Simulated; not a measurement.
**PBE/def2-SVPD run of CHClFN (SMILES [H]/N=C(/F)Cl)**

Aim: the vertical electron affinity of CHClFN at PBE/def2-SVPD, from 2 runs. 

The results are computed with an electronic-structure code.

84 further runs of the same task are left out: 84 set aside as unsound or not needed. Runs told in other sessions of the task aren't counted.

**1. Starting point**

CHClFN has 5 atoms, charge 0, and is taken as a singlet. As SMILES, `[H]/N=C(/F)Cl`. Geometry: relaxed at PBE0-D4/def2-TZVP.

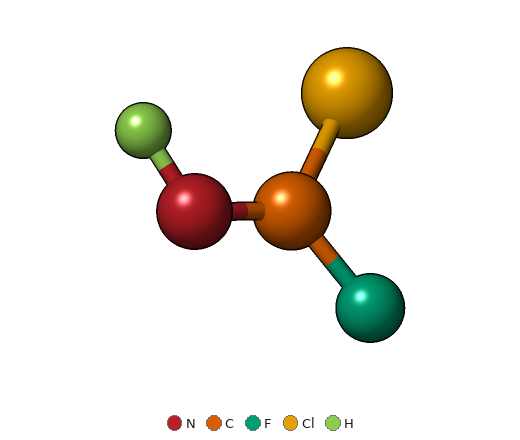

The structure, seen from a chosen angle (nitrogen red, carbon orange, fluorine teal, chlorine amber, hydrogen green).

**2. A single-point energy at PBE/def2-SVPD**

in.yaml

```yaml
crystal:
  periodic: [false, false, false]
  atoms:
    - {symbol: N, position_ang: [0.321100, 0.940500, 0.274400]}
    - {symbol: C, position_ang: [0.137900, -0.274600, 0.128500]}
    - {symbol: F, position_ang: [0.810300, -1.157400, 0.832100]}
    - {symbol: Cl, position_ang: [-0.953500, -1.081700, -0.943200]}
    - {symbol: H, position_ang: [-0.266000, 1.499600, -0.333300]}
basis:
  gaussian:
    orbitals: def2-SVPD
accuracy: high
output: {orbitals: {seedname: orbitals}}
hamiltonian:
  xc: {name: PBE}
```

The run is started by

```
$ dft run in.yaml --threads 1 --pin off --max-ram 2610MiB --events-out events.jsonl --progress --plain --runs-dir runs
```

Output:

```text
Warning: RAYON_NUM_THREADS=1 ignored (pool sized by the plan → 1); use --threads N
Functional definition: PBE
  name "PBE"
  parameter kappa = 0.804
  parameter beta = 0.06672455060314922
  exchange = pbe_x(kappa = kappa, mu = beta*pi^2/3)
  correlation = pbe_c(beta = beta)
1950 factors; integrals over basis functions are off by at most 3.7e-9 eV
mean field evaluation 1: about -17757.8205 eV, gradient 5.7e1 eV
mean field evaluation 2: about -17704.9009 eV, gradient 1.4e2 eV
mean field evaluation 4: about -17764.0284 eV, gradient 1.4e1 eV
mean field evaluation 8: about -17764.4135 eV, gradient 5.0e-1 eV
mean field evaluation 16: about -17764.4140 eV, gradient 5.7e-5 eV
mean field -17764.41403971 eV, -652.8301748069 hartree, gradient 6.9e-9 eV, S^2 0.000000; 0 other end points of the search recorded, 0 dependent functions left out
reference -17764.41404313 eV, -652.8301749327 hartree; 20, 20 occupied and 78, 78 virtual orbitals, 1950 factors
Total energy: -17764.41404313 eV, -652.8301749327 hartree
```

Run time: 6.6 s. Hardware: 1 thread of Arm Neoverse V1, shared host; peak memory 0.23 GiB.

**3. The doublet anion, same level**

job.yaml

```yaml
crystal:
  periodic: [false, false, false]
  atoms:
    - {symbol: N, position_ang: [0.321100, 0.940500, 0.274400]}
    - {symbol: C, position_ang: [0.137900, -0.274600, 0.128500]}
    - {symbol: F, position_ang: [0.810300, -1.157400, 0.832100]}
    - {symbol: Cl, position_ang: [-0.953500, -1.081700, -0.943200]}
    - {symbol: H, position_ang: [-0.266000, 1.499600, -0.333300]}
basis:
  gaussian: {orbitals: def2-SVPD}
hamiltonian: {xc: {name: PBE}}
magnetization: {spin_polarized: true, initial_magnetization: 1}
total_charge: -1
accuracy: high
output: {orbitals: {seedname: orbitals}}
```

The run is started by

```
$ dft run job.yaml --threads 1 --pin off --max-ram 2610MiB --events-out events.jsonl --progress --plain --runs-dir runs
```

Output:

```text
Warning: RAYON_NUM_THREADS=1 ignored (pool sized by the plan → 1); use --threads N
[... 6 set-up lines as earlier in the session ...]
1951 factors; integrals over basis functions are off by at most 3.7e-9 eV
mean field evaluation 1: about -17755.8969 eV, gradient 4.1e1 eV
mean field evaluation 2: about -17697.1798 eV, gradient 1.2e2 eV
mean field evaluation 4: about -17759.4006 eV, gradient 2.5e1 eV
mean field evaluation 8: about -17762.6222 eV, gradient 7.1e0 eV
mean field evaluation 16: about -17763.0312 eV, gradient 1.5e-1 eV
mean field evaluation 32: about -17761.2594 eV, gradient 6.5e0 eV
mean field -17763.03738391 eV, -652.7795836395 hartree, gradient 2.1e-8 eV, S^2 0.751535; 7 other end points of the search recorded, 0 dependent functions left out
reference -17763.03738704 eV, -652.7795837545 hartree; 21, 20 occupied and 77, 78 virtual orbitals, 1951 factors
Total energy: -17763.03738704 eV, -652.7795837545 hartree
```

It took 30 s on 1 thread of Arm Neoverse V1, shared host; peak memory 0.32 GiB.

**4. Summary of results**

Level: PBE/def2-SVPD.

| quantity | value |
| --- | --- |
| singlet CHClFN: total energy | -652.83017 Eh |
| singlet CHClFN: HOMO energy | -7.57 eV |
| singlet CHClFN: LUMO energy | -1.74 eV |
| singlet CHClFN: HOMO–LUMO gap | 5.83 eV |
| doublet anion: total energy | -652.77958 Eh |
| doublet anion: HOMO energy (highest over α and β) | 3.67 eV |
| doublet anion: LUMO energy (lowest over α and β) | 3.71 eV |
| doublet anion: ⟨S²⟩ | 0.752 |
| vertical electron affinity (to the doublet anion) | -1.377 eV |

The anion lies 1.38 eV (133 kJ/mol) above the neutral: the electron isn't bound at this level, and such a value depends on the basis. The HOMO (doublet anion) lies at positive energy, 3.67 eV, from the functional's self-interaction, a short basis or an electron that isn't bound; only total energies against the neutral tell.
